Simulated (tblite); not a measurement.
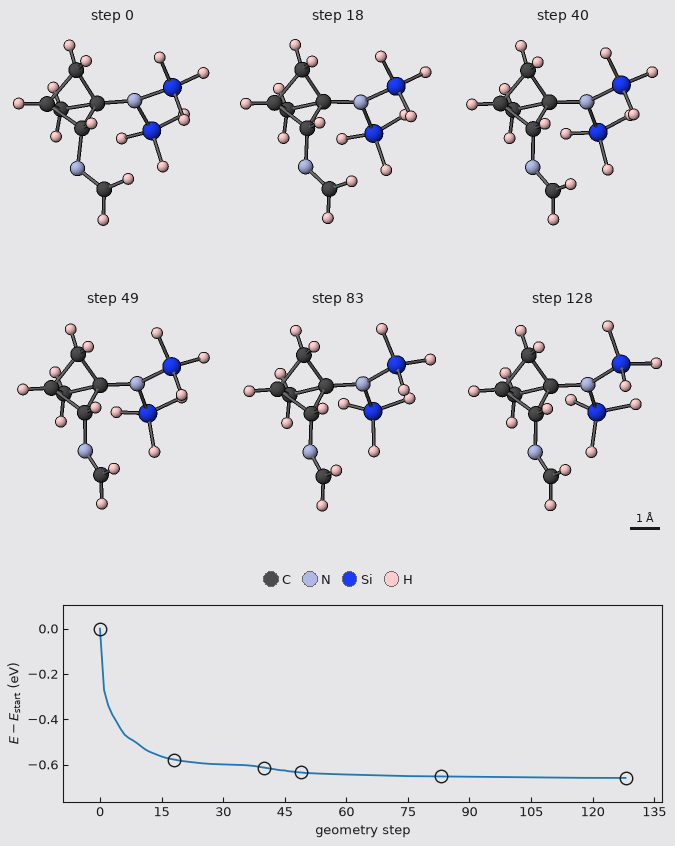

Frames of a relaxation of C₆H₁₄N₂Si₂, marked on the history of the run. A ball-and-stick model, seen at a tilt.

These are results of GFN2-xTB geometry optimisation, gas phase (tblite), not measurements. 

What happens along the run?

Answer. An H atom moves most after the best rigid fit: 0.98 Å. Largest moves by element: H 0.98 Å, Si 0.30 Å, N 0.29 Å, C 0.28 Å. Some distances before and after: Si–Si 2.732 → 3.115 Å, C–N 1.479 → 1.408 Å, C–C 1.593 → 1.534 Å, C–C 1.525 → 1.568 Å. Among the angles between lasting bonds that change: Si–N–Si 106.0° → 126.7°, C–N–Si 122.7° → 115.5°, C–N–C 113.6° → 120.3°. Among other motions, torsion angles change about C–N by about 30°, N–Si by about 25°, N–Si by about 25°. The energy falls by 0.659 eV in 128 geometry steps. The run took 1.5 s on 1 thread of Arm Neoverse V1 (shared host). From step 0 to 18: an H atom moves most (0.25 Å), energy −0.577 eV. From step 18 to 40: an H atom moves most (0.34 Å), energy −0.036 eV. From step 40 to 49: an H atom moves most (0.31 Å), energy −0.021 eV. From step 49 to 83: an H atom moves most (0.33 Å), energy −0.018 eV. From step 83 to 128: an H atom moves most (0.27 Å), energy −0.007 eV.
